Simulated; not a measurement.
**Run report: LuH$_{2}$, single-point calculation**

- system: LuH$_{2}$ (Fm-3m, 3 atoms in the cell)
- method: DFT, PBE, plane waves, PAW, spin-orbit coupling

The structure was built on a prototype by a generator; it need not be a known phase. Figures and captions count atoms from 1; the log counts them from 0 in places.

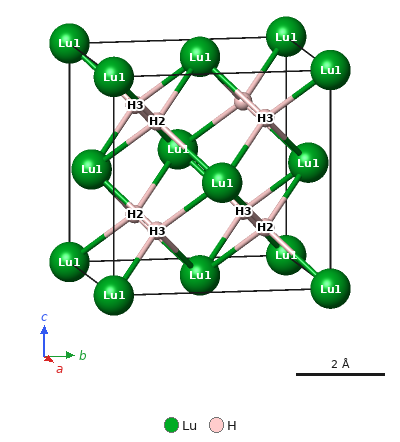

The structure (ball-and-stick view of the cell 4 times as large as that of the calculation, set on its symmetry axes, seen slightly off an axis; atoms are numbered from 1 in the order of the input). Near neighbours in the crystal (not all of them lie inside the picture): Lu has 8 H at 2.18 Å; H has 4 Lu at 2.18 Å.

The input:
```yaml
crystal:
  lattice:
    - [0.0, 2.5165015071, 2.5165015071]
    - [2.5165015071, 0.0, 2.5165015071]
    - [2.5165015071, 2.5165015071, 0.0]
  atoms:
    - { symbol: Lu, position: [0.0, 0.0, 0.0] }
    - { symbol: H, position: [0.25, 0.25, 0.25] }
    - { symbol: H, position: [0.75, 0.75, 0.75] }
basis:
  ecutwfc: 420
  ecutrho_ratio: 4
kpoints:
  mp_grid: { grid: [10, 10, 10] }
hamiltonian:
  xc: pbe
scf:
  occupations: { method: gaussian, width: 0.05 }
  lower_state_search: standard
output:
  forces: true
  stress: true
magnetization:
  noncollinear: true
  spin_orbit: true
```

Run on 4 threads of Arm Neoverse V1, 24 GiB of memory available, shared host.

Run as:
```bash
dft run input.yaml --threads 4 --pin off --max-ram 9216MiB --backend cpu --events-out ev --progress --plain --runs-dir out
```

The program's output:
```
Engine: dft, aarch64-unknown-linux-gnu
Pseudopotentials: kind: paw_fr
Pseudopotential: Lu, paw_fr, valence charge 25, recommended cutoff 420 eV (normal), Lu.paw#standard-fr
Pseudopotential: H, paw_fr, valence charge 1, recommended cutoff 420 eV (normal), H.paw#standard-fr
Functional definition: PBE
  parameter kappa = 0.804
  parameter beta = 0.06672455060314922
  exchange = pbe_x(kappa = kappa, mu = beta*pi^2/3)
  correlation = pbe_c(beta = beta)
non-collinear run that drives no moment, with spin-orbit: no starting moment large enough to seed its density (crystal.atoms[].spin), no starting occupations that ask for one, no magnetisation constraint and no magnetic field, so the semilocal B_xc is pinned to zero
Crystal: 3 atoms, lattice volume = 31.873 Å³
Basis set: ecut = 420 eV, 609 PW (Γ), exchange–correlation on 48×48×48 points (8 copies of the dense FFT grid, shifted against one another)
Bands: 36, of which v1, the nominal top of the filled ones, is band 27 counted from 1 (26 counted from 0)
Symmetry: 48 space group operations + 48 with time reversal
Magnetic group: BNS 225.117 (UNI 1619), of the structure as read, at distance tolerance 3.2e-5 Å
k-points: 47 of 1000
Projection manifold: j_resolved (fully-relativistic pseudo-atomic orbitals)
Non-local potential: Lu, projectors of the file, l = 0: 3, l = 1: 4, l = 2: 4, l = 3: 6
Non-local potential: H, projectors of the file, l = 0: 2, l = 1: 2
PAW form: soft (Blöchl's): semilocal exchange-correlation on the pseudo side does not see the compensation charge
PAW one-centre angular grid: Lu, 590 points (default); XC on 64 Gauss nodes
PAW one-centre angular grid: H, 110 points (default); XC on 64 Gauss nodes
Initial density: superposition of atomic densities (chi_scale 0.1, normalization cell, long waves kept (reshape's long-wave potential 0.00 eV rms))
Initial wavefunctions: pseudopotential atomic-orbital guess
Functional: x = pbe(κ = 0.804, μ = 0.2195149727645171), c = pbe(β = 0.06672455060314922)
SCF iter   1: F=—  HF=-14784.105342 eV  |F-HF|=—  |Δ(HF+E_count)|=         —  Δρ=9.10e-2  dr2=2.25e0  dr2_m=0.00e0 (ungated)  ethr=3.10e-3  |M|=0.00e0 ∫|m|=0.00e0 μB  |m|>n=0.0e0 m-floor=0.0e0 τ_xc=0.0e0  β_m=0.30  ⟨swp⟩=7.6  Hψ=4907  notcnv=0  defer=2
preconditioner: auto → none  [insulator: Δε(μ)=0.121 eV  Ē_g=13.147 eV  σ=0.050 eV  W_gap=0.54  n_scr=14 (ndim 8)  ℏωp=32.9 eV  f_vac=0.000  D(μ)=0.55/eV (n_scr^D=0)  ε∞_Penn≈7.3]
SCF iter   2: F=—  HF=-14783.474905 eV  |F-HF|=—  |Δ(HF+E_count)|=   6.30e-1  Δρ=4.04e-2  dr2=4.08e-1  dr2_m=0.00e0 (ungated)  ethr=3.10e-3  |M|=0.00e0 ∫|m|=0.00e0 μB  |m|>n=0.0e0 m-floor=0.0e0 τ_xc=0.0e0  β_m=0.36  ⟨swp⟩=4.1  Hψ=2249  notcnv=0  defer=196
SCF iter   3: F=—  HF=-14783.308838 eV  |F-HF|=—  |Δ(HF+E_count)|=   1.66e-1  Δρ=2.02e-2  dr2=9.04e-2  dr2_m=0.00e0 (ungated)  ethr=1.51e-3  |M|=0.00e0 ∫|m|=0.00e0 μB  |m|>n=0.0e0 m-floor=0.0e0 τ_xc=0.0e0  β_m=0.39  ⟨swp⟩=2.9  Hψ=1642  notcnv=0  defer=192
SCF iter   4: F=—  HF=-14783.282635 eV  |F-HF|=—  |Δ(HF+E_count)|=   2.62e-2  Δρ=4.47e-3  dr2=2.14e-3  dr2_m=0.00e0 (ungated)  ethr=3.35e-4  |M|=0.00e0 ∫|m|=0.00e0 μB  |m|>n=0.0e0 m-floor=0.0e0 τ_xc=0.0e0  β_m=0.62  ⟨swp⟩=3.0  Hψ=1768  notcnv=0  defer=190
SCF iter   5: F=—  HF=-14783.285101 eV  |F-HF|=—  |Δ(HF+E_count)|=   2.47e-3  Δρ=2.25e-3  dr2=1.01e-3  dr2_m=0.00e0 (ungated)  ethr=7.94e-6  |M|=0.00e0 ∫|m|=0.00e0 μB  |m|>n=0.0e0 m-floor=0.0e0 τ_xc=0.0e0  β_m=0.56  ⟨swp⟩=3.3  Hψ=2112  notcnv=0  defer=190
SCF iter   6: F=—  HF=-14783.284953 eV  |F-HF|=—  |Δ(HF+E_count)|=   1.48e-4  Δρ=1.22e-3  dr2=2.46e-4  dr2_m=0.00e0 (ungated)  ethr=3.74e-6  |M|=0.00e0 ∫|m|=0.00e0 μB  |m|>n=0.0e0 m-floor=0.0e0 τ_xc=0.0e0  β_m=0.78  ⟨swp⟩=2.0  Hψ=1315  notcnv=0  defer=190
SCF iter   7: F=—  HF=-14783.284883 eV  |F-HF|=—  |Δ(HF+E_count)|=   7.07e-5  Δρ=1.24e-4  dr2=3.99e-6  dr2_m=0.00e0 (ungated)  ethr=9.11e-7  |M|=0.00e0 ∫|m|=0.00e0 μB  |m|>n=0.0e0 m-floor=0.0e0 τ_xc=0.0e0  β_m=0.59  ⟨swp⟩=2.7  Hψ=1675  notcnv=0  defer=190
SCF iter   8: F=—  HF=-14783.284882 eV  |F-HF|=—  |Δ(HF+E_count)|=   9.67e-7  Δρ=9.40e-5  dr2=1.83e-6  dr2_m=0.00e0 (ungated)  ethr=1.48e-8  |M|=0.00e0 ∫|m|=0.00e0 μB  |m|>n=0.0e0 m-floor=0.0e0 τ_xc=0.0e0  β_m=0.79  ⟨swp⟩=2.1  Hψ=1463  notcnv=0  defer=188
SCF iter   9: F=-14783.284881 eV  HF=-14783.284881 eV  |F-HF|=8.15e-9  |Δ(HF+E_count)|=   9.20e-7  Δρ=4.48e-6  dr2=2.81e-9  dr2_m=0.00e0 (ungated)  ethr=3.70e-10  |M|=0.00e0 ∫|m|=0.00e0 μB  |m|>n=0.0e0 m-floor=0.0e0 τ_xc=0.0e0  ⟨swp⟩=5.0  Hψ=4890  notcnv=0
SCF 1 converged in 9 iterations: F = -14783.284881 eV  dr2 = 2.81e-9
  greatest PAW one-centre occupation: 0.998 electrons in one spin orbital (limit 2), on the Lu atom at site 0 (counted from 0), in its partial waves of l = 0
SCF converged after 9 iterations
Magnetization: |M| = 0.0000 μB,  M = (+0.0000, +0.0000, +0.0000) μB
Absolute magnetization: 0.0000 μB (∫|m|)
  site 0: m = (+0.0000, +0.0000, +0.0000) μB, |m| = 0.0000 μB  (R = 0.90 Å)
  site 1: m = (+0.0000, +0.0000, +0.0000) μB, |m| = 0.0000 μB  (R = 0.90 Å)
  site 2: m = (+0.0000, +0.0000, +0.0000) μB, |m| = 0.0000 μB  (R = 0.90 Å)
Free energy (F): -14783.284881 eV
Harris-Foulkes:  -14783.284881 eV  (|F-HF|=8.15e-9)
Internal energy: -14783.284199 eV  (E = F + TS)
E sigma→0 (E₀):  -14783.284540 eV
Entropy (-TS):   -0.000682 eV (-0.227 meV/atom)
Fermi energy:    13.389701 eV
--- Per-component energies (eV) ---
  E_band       = -6.223801
  E_kinetic    = 449.270542
  E_local      = -6798.563257  (includes V_loc(G=0)·N_el)
  E_nonlocal   = 576.456071
  E_hartree    = 2849.289788
  E_xc         = -237.947157
  E_vxc        = -284.033937  (∫ρ·V_xc dr)
  E_paw        = -7391.616862  (= ΣΔE_a)
  E_vpaw       = 352.067677  (= ΣTr[D̂ρ^β])
  E_aug_tail   = -0.002357  (compensation charges beyond the density's cutoff)
  E_ewald      = -4230.170966
  E_smearing   = -0.000682  (= −TS)
  E_closure    = -0.000000  (closes the sum)
  Σ components = -14783.284881   (vs F -14783.284881, Δ=0.00e0)
--- Forces (eV/Å), atoms counted from 1 ---
  atom   1  Lu     0.00000000     0.00000000    -0.00000000
  atom   2  H      0.00000000    -0.00000000     0.00000000
  atom   3  H      0.00000000    -0.00000000    -0.00000000
  max |Σ_I F_I| component: 5.42e-20 eV/Å
--- Stress (GPa, compression-positive) ---
       -1.083589      -0.000000      -0.000000
       -0.000000      -1.083589      -0.000000
        0.000000       0.000000      -1.083589
  P = ⅓ Tr σ = -1.0836 GPa (-10.836 kbar)
```

Key numbers:

```csv
quantity,value
outcome,converged
space group (tolerance 0.01 Å),Fm-3m (225)
electrons treated,27
free energy,−14783.2849 eV
Fermi energy,13.390 eV
net moment of the cell,0.00 μB
integrated absolute moment,0.00 μB
pressure,−1.08 GPa
largest force (length of the vector),under 0.001 eV/Å
wall time,2.8 s (CPU time 9.9 s)
peak memory,0.47 GiB
```

Remarks:

Settings chosen away from the usual ones: scf.lower_state_search = "standard".
